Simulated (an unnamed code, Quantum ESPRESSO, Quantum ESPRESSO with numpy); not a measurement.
# Quantum ESPRESSO and the unnamed code on the carriers of NaMgI3 (invented, perovskite type), part 3 of 6

Wanted: the same band-edge quantities of NaMgI3 (invented, perovskite type) from two programs at one cell.

Quantum ESPRESSO 7.5 and the unnamed code; DFT PBE, scalar-relativistic, plane waves, GBRV ultrasoft pseudopotentials (the session's first sound run).

So far. Step 2 (Ground state, Quantum ESPRESSO): At this level the gap is 1.18 eV on the k-mesh of the self-consistent run, which can miss the band edges.

### Step 4. Effective masses, Quantum ESPRESSO

Central differences along 13 directions give the curvature at each extremum. Two step lengths are used, which the caption names.

The input, bands.in:

```
&control
  verbosity = 'high'
   calculation = 'bands'
   prefix = 'x'
   outdir = './tmp'
   pseudo_dir = './pseudo'
/
&system
  nbnd = 31
   ibrav = 0
   nat = 5
   ntyp = 3
   ecutwfc = 45.0
   ecutrho = 270.0
   occupations = 'fixed'
/
&electrons
  diago_full_acc = .true.
  diago_thr_init = 1.0d-9
   conv_thr = 1.0d-12
   mixing_beta = 0.7
   electron_maxstep = 100
/
ATOMIC_SPECIES
 Na     22.9898  Na.upf
 Mg     24.3050  Mg.upf
 I     126.9045  I.upf
CELL_PARAMETERS angstrom
     5.815176115    0.000000000    0.000000000
     0.000000000    5.815176115    0.000000000
     0.000000000    0.000000000    5.815176115
ATOMIC_POSITIONS crystal
 Na     0.000000000   0.000000000   0.000000000
 Mg     0.500000000   0.500000000   0.500000000
 I      0.500000000   0.500000000   0.000000000
 I      0.500000000   0.000000000   0.500000000
 I      0.000000000   0.500000000   0.500000000
K_POINTS crystal
 159
   0.000000000  0.000000000  0.000000000 1
   0.007404112  0.000000000  0.000000000 1
   0.000000000  0.007404112  0.000000000 1
   0.000000000  0.000000000  0.007404112 1
   0.005235498  0.005235498  0.000000000 1
   0.005235498 -0.005235498  0.000000000 1
   0.005235498  0.000000000  0.005235498 1
   0.005235498  0.000000000 -0.005235498 1
      [... 151 more points cut here ...]
```

Launch:

```bash
> OMP_NUM_THREADS=1 mpirun -n 4 pw.x -nk 4 -in bands.in > bands.out
```

The log of the run:

```text
[banner, memory and clock lines left out]
Program PWSCF v.7.5

     Atomic positions and unit cell read from directory:
     ./tmp/x.save/

     Message from routine setup:
     using ibrav=0 with symmetry is DISCOURAGED, use correct ibrav instead

     G-vector sticks info

     bravais-lattice index     =            0
     lattice parameter (alat)  =      10.9891  a.u.
     unit-cell volume          =    1327.0437 (a.u.)^3
     number of atoms/cell      =            5
     number of atomic types    =            3
     number of electrons       =        40.00
     number of Kohn-Sham states=           31
     kinetic-energy cutoff     =      45.0000  Ry
     charge density cutoff     =     270.0000  Ry
     Exchange-correlation= SLA  PW   PBE  PBE
                           (   1   4   3   4   0   0   0)

     celldm(1)=  10.989090  celldm(2)=   0.000000  celldm(3)=   0.000000
     celldm(4)=   0.000000  celldm(5)=   0.000000  celldm(6)=   0.000000

     crystal axes: (cart. coord. in units of alat)
               a(1) = (   1.000000   0.000000   0.000000 )
               a(2) = (   0.000000   1.000000   0.000000 )
               a(3) = (   0.000000   0.000000   1.000000 )

     reciprocal axes: (cart. coord. in units 2 pi/alat)
               b(1) = (  1.000000  0.000000  0.000000 )
               b(2) = (  0.000000  1.000000  0.000000 )
               b(3) = (  0.000000  0.000000  1.000000 )

     PseudoPot. # 1 for Na read from file:
     ./pseudo/Na.upf
     Pseudo is Ultrasoft, Zval =  9.0
     Using radial grid of  819 points,  5 beta functions with:
                l(1) =   0
                l(2) =   0
                l(3) =   1
                l(4) =   1
                l(5) =   2
     Q(r) pseudized with  8 coefficients,  rinner =    1.250   1.250   1.250
                                                       1.250   1.250

     PseudoPot. # 2 for Mg read from file:
     ./pseudo/Mg.upf
     Pseudo is Ultrasoft, Zval = 10.0
     Using radial grid of  821 points,  7 beta functions with:
                l(1) =   0
                l(2) =   0
                l(3) =   0
                l(4) =   1
                l(5) =   1
                l(6) =   2
                l(7) =   2
     Q(r) pseudized with  8 coefficients,  rinner =    1.200   1.200   1.200
                                                       1.200   1.200

     PseudoPot. # 3 for I  read from file:
     ./pseudo/I.upf
     Pseudo is Ultrasoft + core correction, Zval =  7.0
     Using radial grid of  893 points,  6 beta functions with:
                l(1) =   0
                l(2) =   0
                l(3) =   1
                l(4) =   1
                l(5) =   2
                l(6) =   2
     Q(r) pseudized with  8 coefficients,  rinner =    1.500   1.500   1.500
                                                       1.500   1.500

     atomic species   valence    mass     pseudopotential
     Na                9.00    22.98980     Na( 1.00)
     Mg               10.00    24.30500     Mg( 1.00)
     I                 7.00   126.90450     I ( 1.00)

     48 Sym. Ops., with inversion, found

   Cartesian axes

     site n.     atom                  positions (alat units)
         1        Na     tau(   1) = (   0.0000000   0.0000000   0.0000000  )
         2        Mg     tau(   2) = (   0.5000000   0.5000000   0.5000000  )
         3        I      tau(   3) = (   0.5000000   0.5000000   0.0000000  )
         4        I      tau(   4) = (   0.5000000   0.0000000   0.5000000  )
         5        I      tau(   5) = (   0.0000000   0.5000000   0.5000000  )

   Crystallographic axes

     site n.     atom                  positions (cryst. coord.)
         1        Na     tau(   1) = (  0.0000000  0.0000000  0.0000000  )
         2        Mg     tau(   2) = (  0.5000000  0.5000000  0.5000000  )
         3        I      tau(   3) = (  0.5000000  0.5000000  0.0000000  )
         4        I      tau(   4) = (  0.5000000  0.0000000  0.5000000  )
         5        I      tau(   5) = (  0.0000000  0.5000000  0.5000000  )

     number of k points=   159
                       cart. coord. in units 2pi/alat
        k(    1) = (   0.0000000   0.0000000   0.0000000), wk =   0.0125786
        k(    2) = (   0.0074041   0.0000000   0.0000000), wk =   0.0125786
        k(    3) = (   0.0000000   0.0074041   0.0000000), wk =   0.0125786
        k(    4) = (   0.0000000   0.0000000   0.0074041), wk =   0.0125786
        k(    5) = (   0.0052355   0.0052355   0.0000000), wk =   0.0125786
        k(    6) = (   0.0052355  -0.0052355   0.0000000), wk =   0.0125786
        [...]

                       cryst. coord.
        k(    1) = (   0.0000000   0.0000000   0.0000000), wk =   0.0125786
        k(    2) = (   0.0074041   0.0000000   0.0000000), wk =   0.0125786
        k(    3) = (   0.0000000   0.0074041   0.0000000), wk =   0.0125786
        k(    4) = (   0.0000000   0.0000000   0.0074041), wk =   0.0125786
        k(    5) = (   0.0052355   0.0052355   0.0000000), wk =   0.0125786
        k(    6) = (   0.0052355  -0.0052355   0.0000000), wk =   0.0125786
        [...]

     Dense  grid:    99561 G-vectors     FFT dimensions: (  60,  60,  60)

     Smooth grid:    54339 G-vectors     FFT dimensions: (  48,  48,  48)

     Check: negative core charge=   -0.000002

     The potential is recalculated from file :
     ./tmp/x.save/charge-density

     Starting wfcs are   22 randomized atomic wfcs +    9 random wfcs

     Band Structure Calculation
     Davidson diagonalization with overlap

     Computing kpt #:     1  of    40 on this pool

     Computing kpt #:     2  of    40 on this pool

     Computing kpt #:     3  of    40 on this pool

     Computing kpt #:     4  of    40 on this pool

     Computing kpt #:     5  of    40 on this pool

     Computing kpt #:     6  of    40 on this pool

     Computing kpt #:     7  of    40 on this pool

     Computing kpt #:     8  of    40 on this pool

     Computing kpt #:     9  of    40 on this pool

     Computing kpt #:    10  of    40 on this pool
     c_bands:  1 eigenvalues not converged

     Computing kpt #:    11  of    40 on this pool

     Computing kpt #:    12  of    40 on this pool

     Computing kpt #:    13  of    40 on this pool

     Computing kpt #:    14  of    40 on this pool

     Computing kpt #:    15  of    40 on this pool

     Computing kpt #:    16  of    40 on this pool

[...]
Computing kpt #:    33  of    40 on this pool

     Computing kpt #:    34  of    40 on this pool

     Computing kpt #:    35  of    40 on this pool

     Computing kpt #:    36  of    40 on this pool

     Computing kpt #:    37  of    40 on this pool

     Computing kpt #:    38  of    40 on this pool

     Computing kpt #:    39  of    40 on this pool

     Computing kpt #:    40  of    40 on this pool

     ethr =  1.00E-09,  avg # of iterations = 74.5

     End of band structure calculation

          k = 0.0000 0.0000 0.0000 (  6763 PWs)   bands (ev):

   -73.7862 -50.4372 -40.5476 -40.5476 -40.5476 -22.3356 -22.3356 -22.3356
    -9.7858  -8.9661  -8.9661  -0.9235  -0.9235  -0.9235   1.3506   1.3506
     1.3506   1.6530   1.6530   1.6530   3.3684   4.6017   7.5815   7.5815
     7.5815   7.8171   7.8171   9.8875   9.8875   9.8875  11.5245

          k = 0.0074 0.0000 0.0000 (  6763 PWs)   bands (ev):

   -73.7862 -50.4372 -40.5476 -40.5476 -40.5476 -22.3356 -22.3356 -22.3356
    -9.7858  -8.9662  -8.9661  -0.9234  -0.9234  -0.9234   1.3504   1.3504
     1.3504   1.6520   1.6528   1.6528   3.3695   4.6025   7.5817   7.5821
     7.5821   7.8170   7.8177   9.8867   9.8868   9.8868  11.5228

          k = 0.0000 0.0074 0.0000 (  6763 PWs)   bands (ev):

   -73.7862 -50.4372 -40.5476 -40.5476 -40.5476 -22.3356 -22.3356 -22.3356
    -9.7858  -8.9662  -8.9661  -0.9234  -0.9234  -0.9234   1.3504   1.3504
     1.3504   1.6520   1.6528   1.6528   3.3695   4.6025   7.5817   7.5821
     7.5821   7.8170   7.8177   9.8867   9.8868   9.8868  11.5228

          k = 0.0000 0.0000 0.0074 (  6763 PWs)   bands (ev):

   -73.7862 -50.4372 -40.5476 -40.5476 -40.5476 -22.3356 -22.3356 -22.3356
    -9.7858  -8.9662  -8.9661  -0.9234  -0.9234  -0.9234   1.3504   1.3504
     1.3504   1.6520   1.6528   1.6528   3.3695   4.6025   7.5817   7.5821
     7.5821   7.8170   7.8177   9.8867   9.8868   9.8868  11.5228

     [... levels at further points cut ...]
          k = 0.0160-0.0160-0.0160 (  6781 PWs)   bands (ev):

   -73.7862 -50.4372 -40.5476 -40.5476 -40.5476 -22.3356 -22.3356 -22.3356
    -9.7846  -8.9668  -8.9668  -0.9274  -0.9193  -0.9193   1.3468   1.3468
     1.3524   1.6366   1.6519   1.6519   3.3830   4.6125   7.5855   7.5891
     7.5891   7.8215   7.8215   9.8589   9.8876   9.8876  11.5172

     XML data file, pseudopotentials, collected wavefunctions
```

This step gave:

| Item | Value |
| --- | --- |
| gap | 1.179 eV |
| least direct gap at the extrema | 1.716 eV |

Principal masses from central differences at 0.008 and 0.03 1/Å; none where several bands meet, where no mass tensor could be fitted or where the gap at the point is too small for a parabola; 0.04 and 0.08 1/Å away from Γ, extrapolated to zero step, since the plane-wave count jumps with k. Band extrema:

```
      band  point   k1   k2   k3  valleys in the zone  degeneracy  E - E_VBM (eV)  direct gap there (eV)  m1 (m_e)  m2 (m_e)  m3 (m_e)  DOS mass of one valley (m_e)  conductivity mass (m_e)  non-parabolicity (1/eV)
conduction      Γ    0    0    0                    1           1           1.179                  1.716     0.234     0.234     0.234                         0.234                    0.234                        -
   valence      R  0.5  0.5  0.5                    1           3               0                  2.616         -         -         -                             -                        -                        -
   valence      Γ    0    0    0                    1           3         -0.5365                  1.716         -         -         -                             -                        -                        -
```

Cartesian directions of the cell. Directional masses, by row:

```
      band  point  branch from the edge  offset from the edge (eV)  m along 100 (m_e)  m along 010 (m_e)  m along 001 (m_e)  m along 110 (m_e)  m along 101 (m_e)  m along 011 (m_e)  m along 111 (m_e)
conduction      Γ                     1                          0              0.234              0.234              0.234              0.234              0.234              0.234              0.234
   valence      R                     1                          0               32.1               32.1               32.1               1.74               1.74               1.74               1.32
   valence      R                     2                          0              0.553              0.553              0.553              0.791              0.791              0.791              0.692
   valence      R                     3                          0              0.553              0.553              0.553              0.554              0.554              0.554              0.692
   valence      Γ                     1                          0               1.44               1.44               1.44               7.97               7.97               7.97               3.23
   valence      Γ                     2                          0               1.44               1.44               1.44               1.43               1.43               1.43               3.23
   valence      Γ                     3                          0              0.246              0.246              0.246              0.216              0.216              0.216              0.207
```

The refined gap is 1.179 eV, within a few meV of the value on the ground-state mesh. The valence top is threefold here, which spin–orbit coupling would split.

### Step 5. Transport from the interpolated bands, Quantum ESPRESSO

Boltzmann transport with one relaxation time: doping only moves the chemical potential, and τ drops out of the Seebeck and Hall coefficients.

This step: DFT PBE, scalar-relativistic, plane waves, GBRV ultrasoft pseudopotentials (Quantum ESPRESSO with numpy post-processing).

Numbers from this step:

```
hole density-of-states mass at 300 K     : 4.98 m_e, all valleys
electron density-of-states mass at 300 K : 0.234 m_e, all valleys; rough where light
gap used                                 : 1.179 eV
```

Mean of the diagonal. The Seebeck coefficient by n-type doping:

```
n-type doping (cm^-3)  300 K (μV/K)  600 K (μV/K)  900 K (μV/K)
               1.0e17          -503          -600          -542
               1.0e18          -307          -403          -459
               3.0e18          -219          -310          -368
               1.0e19          -133          -214          -268
               3.0e19         -75.7          -138          -185
               1.0e20         -38.8         -76.2          -110
               3.0e20         -21.5         -42.7         -63.2
               1.0e21         -10.5         -21.6             -
```

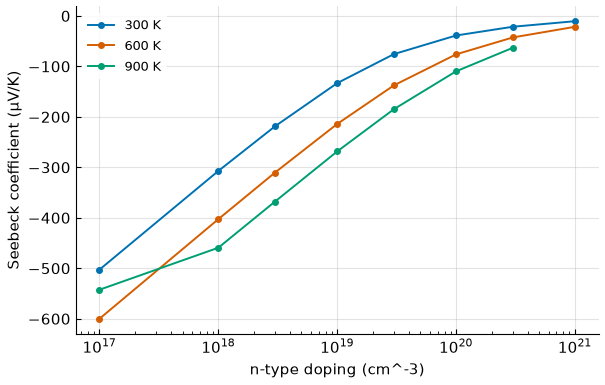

Seebeck coefficient, plotted against n-type doping.

Mean of the diagonal. The Seebeck coefficient by p-type doping:

```
p-type doping (cm^-3)  300 K (μV/K)  600 K (μV/K)  900 K (μV/K)
               1.0e17           871           936          35.3
               1.0e18           673           738           742
               3.0e18           578           644           679
               1.0e19           475           540           579
               3.0e19           380           445           484
               1.0e20           277           342           381
               3.0e20           184           248           287
               1.0e21          92.5           149           186
```

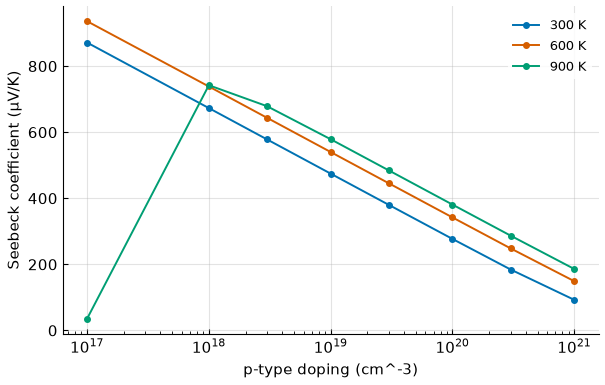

Seebeck coefficient against p-type doping.

The hot, lightly doped rows show conduction by both carriers. Its onset is set by the gap, which a semilocal level does not get right.

Settings: bands on 10×10×10 points, 416 star functions (5 a point), sums on 70×70×70; no shift of the gap.

### Step 6. Deformation potentials, Quantum ESPRESSO

Levels of different cells share no zero. Differences between bands need none; single edges are taken against the potential at the nuclei and a deep semicore band.

Numbers from this step:

* bulk modulus: 19.3 GPa
* conduction volume potential: 0.536 eV, from the deepest semicore band
* valence volume potential: 1.695 eV, from the deepest semicore band
* C11: 33.4 GPa
* C12: 12.2 GPa
* C44: 8.5 GPa
* effective acoustic potentials: 0.54 eV, electrons, as the scattering model takes them: the volume part, with a shear part where a uniaxial potential or b and d were obtained; below cubic symmetry the r.m.s. over the strain directions that were run, each counted once
* volume deformation potential of the gap: -1.159 eV, dE_gap/dlnV
* pressure coefficient of the gap: 60 meV/GPa

Central differences at +-0.01; hydro per unit volume strain; trig: xy = yz = xz; mean over a degenerate set; potential at the nuclei: smooth potential under a Gaussian of 0.2 Å, mean over atoms; neither reference gives absolute potentials. Deformation, by row:

```
strain        band  point  kx (Å⁻¹)  ky (Å⁻¹)  kz (Å⁻¹)  dE/d(strain), from the electrostatic potential at the nuclei (eV)  the same from the deepest semicore band (eV)  lowest branch less the mean (eV)  highest branch less the mean (eV)
 hydro  conduction      Γ         0         0         0                                                             -1.445                                         0.536                                 -                                  -
 hydro     valence      R     -0.54     -0.54     -0.54                                                             -0.286                                         1.695                                 0                                  0
    zz  conduction      Γ         0         0         0                                                             -1.455                                         0.526                                 -                                  -
    zz     valence      R     -0.54     -0.54     -0.54                                                             -0.284                                         1.698                            -0.952                              1.904
  trig  conduction      Γ         0         0         0                                                             -0.001                                        -0.001                                 -                                  -
  trig     valence      R     -0.54     -0.54     -0.54                                                                  0                                             0                            -1.026                              0.513
```

One per cent more volume, by uniform scaling, moves the gap of 1.18 eV by -12 meV.

[end of part 3 of 6]

[Launcher and loader lines and one remark on files are left out of these logs.]

[Logs are printed without paths, hosts, clocks, repeated set-up lines and the standing remarks that a program may print on its own settings, such as how far it seeks lower states.]

[Hosts, paths, dates, database ids (printed as entryN), source tags and the programs' standing remarks are cut or masked in the printed files.]
